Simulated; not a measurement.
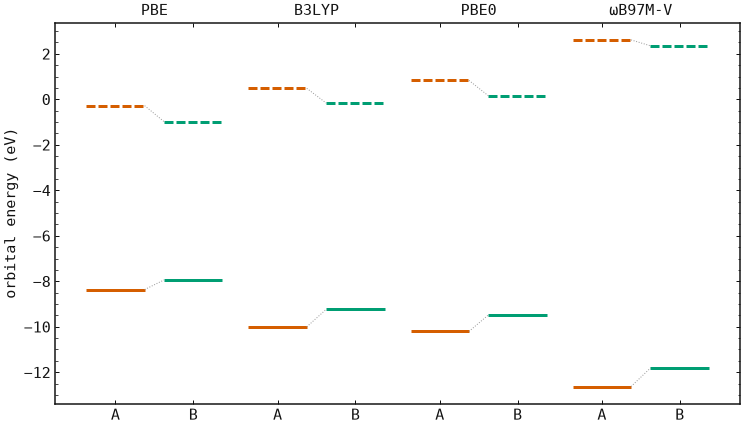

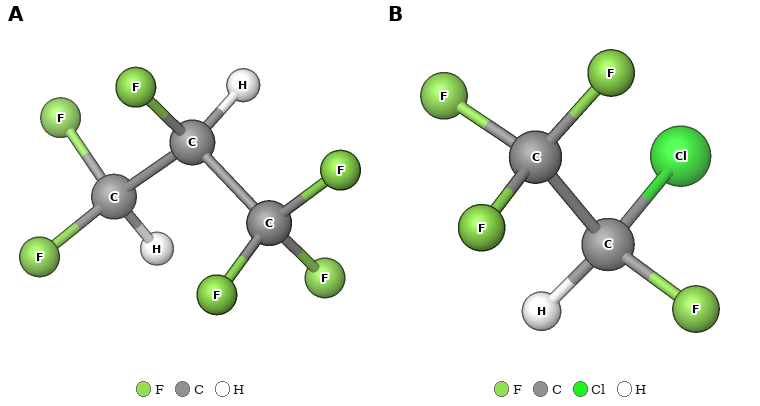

One change: A, C₃H₂F₆ (SMILES FC(F)[C@@H](F)C(F)(F)F), becomes B, C₂HClF₄ (SMILES F[C@H](Cl)C(F)(F)F). CHF₂ (bound through C) on C is replaced by Cl. HOMO (solid) and LUMO (dashed) computed in def2-TZVPP at PBE0-D4/def2-TZVP geometries, both minima by their frequencies, gas phase. Empty levels above zero depend strongly on the basis.

### What does the change do to HOMO and LUMO?

PBE: the HOMO rises by 0.42 eV, the LUMO falls by 0.70 eV, and the separation goes from 8.09 to 6.96 eV. B3LYP: the HOMO rises by 0.77 eV, the LUMO falls by 0.65 eV, and the separation goes from 10.49 to 9.07 eV. PBE0: the HOMO rises by 0.73 eV, the LUMO falls by 0.68 eV, and the separation goes from 11.04 to 9.64 eV. ωB97M-V: the HOMO rises by 0.82 eV, the LUMO falls by 0.26 eV, and the separation goes from 15.24 to 14.16 eV.

### Do the functionals agree on the effect?

They agree on the direction for both levels; the HOMO shift lies between 0.42 and 0.82 eV and the LUMO shift between −0.70 and −0.26 eV, while the separations themselves differ by up to 7.2 eV between functionals.

Note: one conformer of each flexible molecule.
